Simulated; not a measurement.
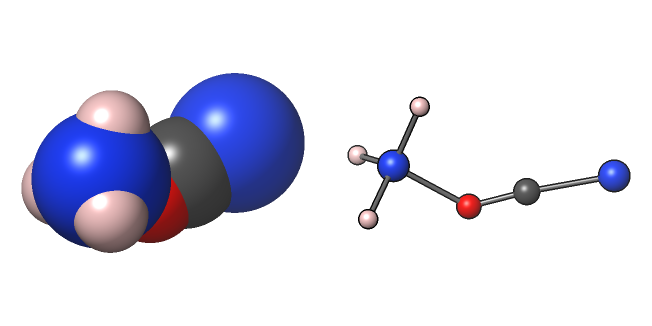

Two views of one molecule. Colours: carbon dark grey, silicon blue, oxygen red, hydrogen pink.

The species has charge +1 and is a spin singlet. The computed structure is the end point of a PBE-D4/def2-SVP optimisation. No frequency run is at hand to confirm it as a minimum.

What does the picture show?

Formula CH3OSi2(+). This geometry has Cs symmetry. Coordination: 1 C linear; 1 O bent; 1 Si tetrahedral.

The run behind this (7 atoms in its input) took 38 s of wall time on 2 threads of Arm Neoverse V2. The host was shared with other jobs. The program was a development build.
